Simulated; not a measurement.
**Cs3H: one candidate of a structure search**

Aim: relax a trial structure of Cs3H and see where it ends.

Computed with an electronic-structure code (DFT PBE, scalar-relativistic, plane waves, PAW, unless a step's input says otherwise).

## Step 1: Starting point

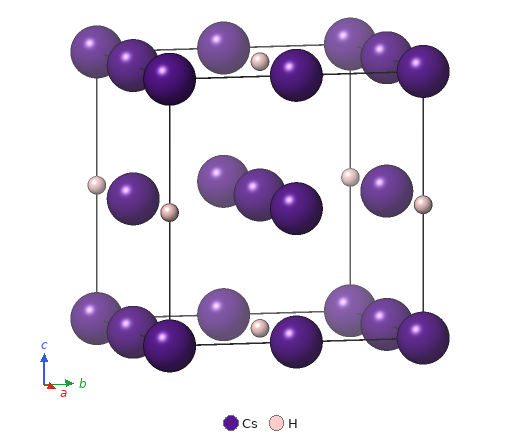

The starting structure, seen slightly off an axis (caesium purple, hydrogen pink). Atoms on the faces are drawn again on the opposite ones. The cell drawn here is the conventional one.

Structure file:

```xyz
4
Lattice="-4.2558 4.2558 4.3274 4.2558 -4.2558 4.3274 4.2558 4.2558 -4.3274" Properties=species:S:1:pos:R:3 pbc="T T T"
Cs    0.0000    4.2558    0.0000
Cs    4.2558    0.0000    0.0000
Cs    0.0000    0.0000    0.0000
H     0.0000    0.0000    4.3274
```

Recipe of the guess: random cell by space group and Wyckoff sites (I4/mmm, No. 139). Its size is a rough estimate.

## Step 2: Probe: one point on a coarse mesh

The input, input.yaml:

```yaml
crystal:
  lattice:
    - [-4.25584735, 4.25584735, 4.32737258]
    - [4.25584735, -4.25584735, 4.32737258]
    - [4.25584735, 4.25584735, -4.32737258]
  atoms:
    - { symbol: Cs, position: [0.5, 0.0, 0.5] }
    - { symbol: Cs, position: [0.0, 0.5, 0.5] }
    - { symbol: Cs, position: [0.0, 0.0, 0.0] }
    - { symbol: H, position: [0.5, 0.5, 0.0] }
basis:
  ecutwfc: 420
kpoints:
  mp_grid: { grid: [4, 4, 4] }
hamiltonian:
  xc: pbe
scf:
  occupations: { method: gaussian, width: 0.1 }
  lower_state_search: "off"
output:
  forces: true
  stress: true
  eigenvalues: true
```

Run with:

```bash
dft run input.yaml --threads 1 --pin off --max-ram 2560MiB --backend cpu --events-out ev --progress --plain --runs-dir out
```

Standard output (excerpt; [...] marks lines left out):

```text
Warning: RAYON_NUM_THREADS=1 ignored (pool sized by the plan → 1); use --threads N
[...]
Pseudopotentials: kind: paw
Pseudopotential: Cs, paw, valence charge 9, recommended cutoff 420 eV (normal), Cs.paw
Pseudopotential: H, paw, valence charge 1, recommended cutoff 420 eV (normal), H.paw
Functional definition: PBE
[...]
Crystal: 4 atoms, lattice volume = 313.514 Å³
Basis set: ecut = 420 eV, 6139 PW (Γ), exchange–correlation on 100×100×100 points (8 copies of the dense FFT grid, shifted against one another)
Bands: 18, of which v1, the nominal top of the filled ones, is band 14 counted from 1 (13 counted from 0)
Symmetry: 16 space group operations
Space group: I4/mmm (ITA 139), of the structure as read, at distance tolerance 6.8e-5 Å
k-points: 13 of 64
[...]
SCF iter   1: F=—  HF=-17026.611025 eV  |F-HF|=—  |Δ(HF+E_count)|=         —  Δρ=3.96e-3  dr2=1.30e-1  ethr=1.77e-3  ⟨swp⟩=8.1  Hψ=1343  notcnv=0
[...]
SCF iter   8: F=-17026.589367 eV  HF=-17026.589367 eV  |F-HF|=1.40e-8  |Δ(HF+E_count)|=   2.82e-7  Δρ=1.82e-6  dr2=4.06e-8  ethr=3.57e-10  ⟨swp⟩=9.0  Hψ=1312  notcnv=0
[...]
SCF converged after 8 iterations
Free energy (F): -17026.589367 eV
[...]
E sigma→0 (E₀):  -17026.586476 eV
Entropy (-TS):   -0.005782 eV (-1.446 meV/atom)
Fermi energy:    2.662804 eV
[...]
--- Forces (eV/Å), atoms counted from 1 ---
  atom   1  Cs     0.00000000     0.00000000     0.00000000
  atom   2  Cs     0.00000000     0.00000000     0.00000000
  atom   3  Cs    -0.00000000     0.00000000     0.00000000
  atom   4  H      0.00000000     0.00000000    -0.00000000
[...]
--- Stress (GPa, compression-positive) ---
        0.214924      -0.000000      -0.000000
       -0.000000       0.214924       0.000000
       -0.000000       0.000000       0.120292
  P = ⅓ Tr σ = 0.1834 GPa (1.834 kbar)
--- Band table (eV; the first three rows and the last of 13) ---
  k-point 0: bands = ["-21.6238", "-21.5509", "-21.5355", "-8.7682", "-8.7682", "-8.7005", "-8.3139", "-8.2681", "-8.2681", "-8.1370", "-8.1257", "-8.1257", "0.5616", "2.1270", "2.9008", "2.9008", "2.9036", "3.6115"]
[...]
```

It took 4.2 s on 1 thread of Arm Neoverse V2, shared host; peak memory 0.45 GiB.

The probe gives pressure 0.2 GPa, largest force 0.00 eV/Å, gap on this mesh none (metal). A guess like this is first relaxed loosely on the coarse mesh.

## Step 3: A loose first relaxation

input.yaml: that of step 2 with these lines changed.

```diff
@@ -23 +23,6 @@
   eigenvalues: true
+relax:
+  adjacent_minimum: "off"
+  f_tol: 0.04
+  max_steps: 70
+  cell: { stress_tol: 0.4 }
```

Run with:

```bash
dft run input.yaml --threads 1 --pin off --max-ram 2560MiB --backend cpu --events-out ev --progress --plain --runs-dir out
```

Standard output (excerpt; [...] marks lines left out):

```text
Warning: RAYON_NUM_THREADS=1 ignored (pool sized by the plan → 1); use --threads N
[...]
Pseudopotentials: kind: paw
Pseudopotential: Cs, paw, valence charge 9, recommended cutoff 420 eV (normal), Cs.paw
Pseudopotential: H, paw, valence charge 1, recommended cutoff 420 eV (normal), H.paw
Functional definition: PBE
[...]
Crystal: 4 atoms, lattice volume = 313.514 Å³
Basis set: ecut = 420 eV, 6139 PW (Γ), exchange–correlation on 100×100×100 points (8 copies of the dense FFT grid, shifted against one another)
Bands: 18, of which v1, the nominal top of the filled ones, is band 14 counted from 1 (13 counted from 0)
Symmetry: 16 space group operations
Space group: I4/mmm (ITA 139), of the structure as read, at distance tolerance 6.8e-5 Å
k-points: 13 of 64
[...]
SCF iter   1: F=—  HF=-17026.611025 eV  |F-HF|=—  |Δ(HF+E_count)|=         —  Δρ=3.96e-3  dr2=1.30e-1  ethr=1.77e-3  ⟨swp⟩=8.1  Hψ=1343  notcnv=0
[...]
        0.214922       0.000000       0.000000
        0.000000       0.214922       0.000000
        0.000000       0.000000       0.120289
  P = ⅓ Tr σ = 0.1834 GPa (1.834 kbar)
--- Band table (eV; the first three rows and the last of 13) ---
  k-point 0: bands = ["-21.6240", "-21.5511", "-21.5357", "-8.7683", "-8.7683", "-8.7007", "-8.3140", "-8.2682", "-8.2682", "-8.1371", "-8.1258", "-8.1258", "0.5615", "2.1270", "2.9007", "2.9007", "2.9035", "3.6115"]
[...]
--- Relaxed structure (1 steps of the walk, 1 accepted, 1 SCFs on fresh bases) ---
  F+E_penalty+E_count = -17026.58936715 eV   max|allowed force component| = 5.969e-29 eV/Å   (the final SCF, on the basis selected at the relaxed cell)
  cell:  # Å, volume = 313.5136 Å³
    - [-4.25584735, 4.25584735, 4.32737258]
    - [4.25584735, -4.25584735, 4.32737258]
    - [4.25584735, 4.25584735, -4.32737258]
  atoms:
    - { symbol: Cs, position: [0.5000000000000001, 0.0, 0.5000000000000001] }
    - { symbol: Cs, position: [0.0, 0.5000000000000001, 0.5000000000000001] }
    - { symbol: Cs, position: [0.0, 0.0, 0.0] }
    - { symbol: H, position: [0.5, 0.5, 0.0] }
```

Wall time 9.4 s (1 thread of Arm Neoverse V2, shared host); peak memory 0.47 GiB.

Step by step:

| step | energy from step 1 (eV/cell) | largest force component (eV/Å) | pressure (GPa) | volume (Å³) |
| --- | --- | --- | --- | --- |
| 1 | 0.0000 | 0.0000 | 0.18 | 313.51 |
| 2 | 0.0000 | 0.0000 | 0.18 | 313.51 |

Step 1 is the start. Step 2 repeats the geometry before it on a plane-wave basis chosen anew for that cell, so its energy need not be comparable with the rows above.

Lengths and angles in the start's conventional setting:

|  | before | after | change |
| --- | --- | --- | --- |
| a (Å) | 8.512 | 8.512 | 0.0 % |
| b (Å) | 8.512 | 8.512 | 0.0 % |
| c (Å) | 8.655 | 8.655 | 0.0 % |
| volume (Å³/atom) | 78.38 | 78.38 | 0.0 % |
| shortest distance (Å) | 4.256 | 4.256 | 0.0 % |
| space group (0.01 Å) | I4/mmm | I4/mmm | same |

The run keeps the 16 symmetry operations of the start, so it could not have lowered the symmetry.

## Step 4: Final relaxation

The end of the coarse run is made exact in the group found at a tolerance of 0.06 Å and reduced to its primitive cell.

input.yaml: that of step 3 with these lines changed.

```diff
@@ -13,3 +13,3 @@
 kpoints:
-  mp_grid: { grid: [4, 4, 4] }
+  mp_grid: { grid: [8, 8, 8] }
 hamiltonian:
@@ -18,3 +18,2 @@
   occupations: { method: gaussian, width: 0.1 }
-  lower_state_search: "off"
 output:
@@ -25,4 +24,4 @@
   adjacent_minimum: "off"
-  f_tol: 0.04
-  max_steps: 70
-  cell: { stress_tol: 0.4 }
+  f_tol: 0.01
+  max_steps: 80
+  cell: { stress_tol: 0.05 }
```

Run with:

```bash
dft run input.yaml --threads 1 --pin off --max-ram 2560MiB --backend cpu --events-out ev --progress --plain --runs-dir out
```

Standard output (excerpt; [...] marks lines left out):

```text
Warning: RAYON_NUM_THREADS=1 ignored (pool sized by the plan → 1); use --threads N
[...]
Pseudopotentials: kind: paw
Pseudopotential: Cs, paw, valence charge 9, recommended cutoff 420 eV (normal), Cs.paw
Pseudopotential: H, paw, valence charge 1, recommended cutoff 420 eV (normal), H.paw
Functional definition: PBE
[...]
Crystal: 4 atoms, lattice volume = 313.514 Å³
Basis set: ecut = 420 eV, 6139 PW (Γ), exchange–correlation on 100×100×100 points (8 copies of the dense FFT grid, shifted against one another)
Bands: 18, of which v1, the nominal top of the filled ones, is band 14 counted from 1 (13 counted from 0)
Symmetry: 16 space group operations
Space group: I4/mmm (ITA 139), of the structure as read, at distance tolerance 6.8e-5 Å
k-points: 59 of 512
[...]
SCF iter   1: F=—  HF=-17026.610601 eV  |F-HF|=—  |Δ(HF+E_count)|=         —  Δρ=3.93e-3  dr2=1.31e-1  ethr=1.77e-3  ⟨swp⟩=8.3  Hψ=6251  notcnv=0
[...]
  P = ⅓ Tr σ = 0.0137 GPa (0.137 kbar)
--- Band table (eV; the first three rows and the last of 59) ---
  k-point 0: bands = ["-21.9219", "-21.8693", "-21.8634", "-9.0114", "-9.0114", "-8.9911", "-8.6110", "-8.5973", "-8.5973", "-8.4865", "-8.4824", "-8.4824", "0.3621", "1.8411", "2.6843", "2.6843", "2.6853", "3.3246"]
[...]
--- Relaxed structure (3 steps of the walk, 3 accepted, 1 SCFs on fresh bases) ---
  F+E_penalty+E_count = -17026.60213426 eV   max|allowed force component| = 7.500e-30 eV/Å   (the final SCF, on the basis selected at the relaxed cell)
  cell:  # Å, volume = 333.9642 Å³
    - [-4.362042060176147, 4.362042060176147, 4.387935387013825]
    - [4.362042060176147, -4.362042060176147, 4.387935387013825]
    - [4.362042060176147, 4.362042060176147, -4.387935387013825]
  atoms:
    - { symbol: Cs, position: [0.5, -3.7075915918964737e-35, 0.5] }
    - { symbol: Cs, position: [5.521959583456563e-35, 0.5, 0.5] }
    - { symbol: Cs, position: [-4.896339587559095e-37, -9.585834812373164e-35, -9.536871416497573e-35] }
    - { symbol: H, position: [0.49999999999999994, 0.49999999999999994, 1.265530749784699e-34] }
```

Run time: 74 s. Hardware: 1 thread of Arm Neoverse V2, shared host; peak memory 0.67 GiB.

Relaxation path:

```
step  E - E(step 1) (eV/cell)  largest force component (eV/Å)  pressure (GPa)  volume (Å³)
   1                   0.0000                          0.0000            0.18       313.51
   2                  -0.0034                          0.0000            0.15       316.68
   3                  -0.0120                          0.0000            0.01       333.96
   4                  -0.0128                          0.0000            0.01       333.96
```

Step 1 is the start. Step 4 repeats the geometry before it on a plane-wave basis chosen anew for that cell, so its energy need not be comparable with the rows above.

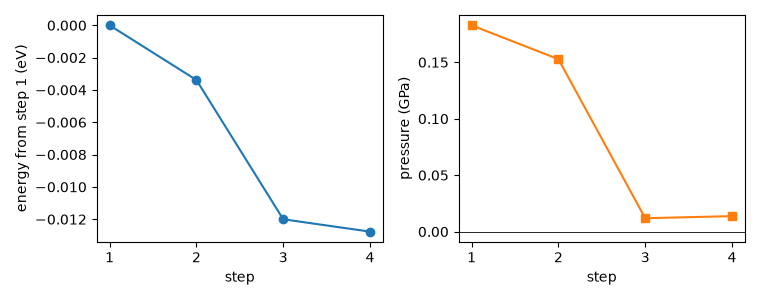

Energy and pressure along the relaxation.

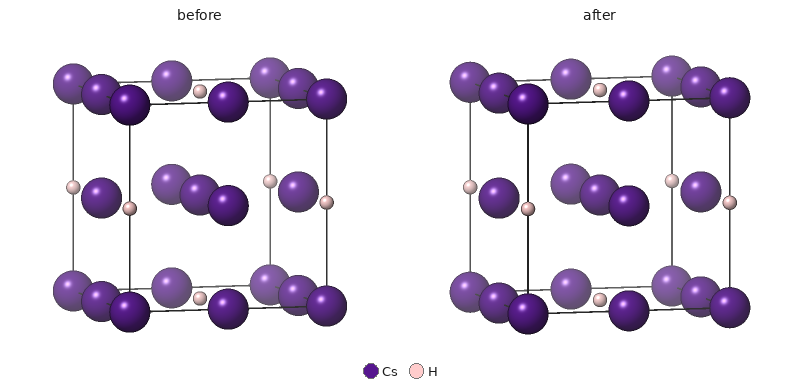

Before and after, at one scale.

Lengths and angles in the start's conventional setting:

|  | before | after | change |
| --- | --- | --- | --- |
| a (Å) | 8.512 | 8.724 | +2.5 % |
| b (Å) | 8.512 | 8.724 | +2.5 % |
| c (Å) | 8.655 | 8.776 | +1.4 % |
| volume (Å³/atom) | 78.38 | 83.49 | +6.5 % |
| shortest distance (Å) | 4.256 | 4.362 | +2.5 % |
| space group (0.01 Å) | I4/mmm | I4/mmm | same |

Forces and stress were held to the start's 16 operations: a distortion of lower symmetry was not tested.

## Step 5: Changing settings: mp_grid.shift [0.5, 0.5, 0.5]

input.yaml: that of step 4 with these lines changed.

```diff
@@ -13,3 +13,3 @@
 kpoints:
-  mp_grid: { grid: [8, 8, 8] }
+  mp_grid: { grid: [8, 8, 8], shift: [0.5, 0.5, 0.5] }
 hamiltonian:
@@ -20,4 +20,4 @@
   forces: true
+  eigenvalues: true
   stress: true
-  eigenvalues: true
 relax:
```

Run with:

```bash
dft run input.yaml --threads 1 --pin off --max-ram 2560MiB --backend cpu --events-out ev --progress --plain --runs-dir out
```

Standard output (excerpt; [...] marks lines left out):

```text
Warning: RAYON_NUM_THREADS=1 ignored (pool sized by the plan → 1); use --threads N
[...]
Pseudopotentials: kind: paw
Pseudopotential: Cs, paw, valence charge 9, recommended cutoff 420 eV (normal), Cs.paw
Pseudopotential: H, paw, valence charge 1, recommended cutoff 420 eV (normal), H.paw
Functional definition: PBE
[...]
Crystal: 4 atoms, lattice volume = 313.514 Å³
Basis set: ecut = 420 eV, 6139 PW (Γ), exchange–correlation on 100×100×100 points (8 copies of the dense FFT grid, shifted against one another)
Bands: 18, of which v1, the nominal top of the filled ones, is band 14 counted from 1 (13 counted from 0)
Symmetry: 16 space group operations
Space group: I4/mmm (ITA 139), of the structure as read, at distance tolerance 6.8e-5 Å
k-points: 56 of 512
[...]
SCF iter   1: F=—  HF=-17026.609862 eV  |F-HF|=—  |Δ(HF+E_count)|=         —  Δρ=3.91e-3  dr2=1.29e-1  ethr=1.77e-3  ⟨swp⟩=8.4  Hψ=5881  notcnv=0
[...]
  P = ⅓ Tr σ = 0.0137 GPa (0.137 kbar)
--- Band table (eV; the first three rows and the last of 56) ---
  k-point 0: bands = ["-21.9197", "-21.8712", "-21.8653", "-8.9947", "-8.9935", "-8.9744", "-8.6130", "-8.6004", "-8.5979", "-8.5071", "-8.5036", "-8.5024", "0.4651", "1.8443", "2.7156", "2.7646", "2.7658", "3.3733"]
[...]
--- Relaxed structure (3 steps of the walk, 3 accepted, 1 SCFs on fresh bases) ---
  F+E_penalty+E_count = -17026.60092381 eV   max|allowed force component| = 7.503e-30 eV/Å   (the final SCF, on the basis selected at the relaxed cell)
  cell:  # Å, volume = 333.9985 Å³
    - [-4.3621149260193866, 4.3621149260193866, 4.388239156877674]
    - [4.3621149260193866, -4.3621149260193866, 4.388239156877674]
    - [4.3621149260193866, 4.3621149260193866, -4.388239156877674]
  atoms:
    - { symbol: Cs, position: [0.5, -1.2632406243980495e-34, 0.5] }
    - { symbol: Cs, position: [-7.62778932202883e-35, 0.5, 0.5] }
    - { symbol: Cs, position: [1.7181330314181013e-37, -9.59095146319499e-35, -9.608132793509171e-35] }
    - { symbol: H, position: [0.5, 0.5, 8.567992401912732e-35] }
```

It took 69 s on 1 thread of Arm Neoverse V2, shared host; peak memory 0.66 GiB.

| run | ending | energy change | pressure (GPa) | gap (eV) | force (eV/Å) | cycles | time |
| --- | --- | --- | --- | --- | --- | --- | --- |
| step 4 | converged | 0 | 0.0 | 0.00 | 0.00 | - | 74 s |
| variant | converged | +0.3 meV/atom | 0.0 | 0.00 | 0.00 | - | 69 s |

Changing the k-point mesh hardly moves the energy: +0.3 meV/atom.

[end of part 1 of 2]
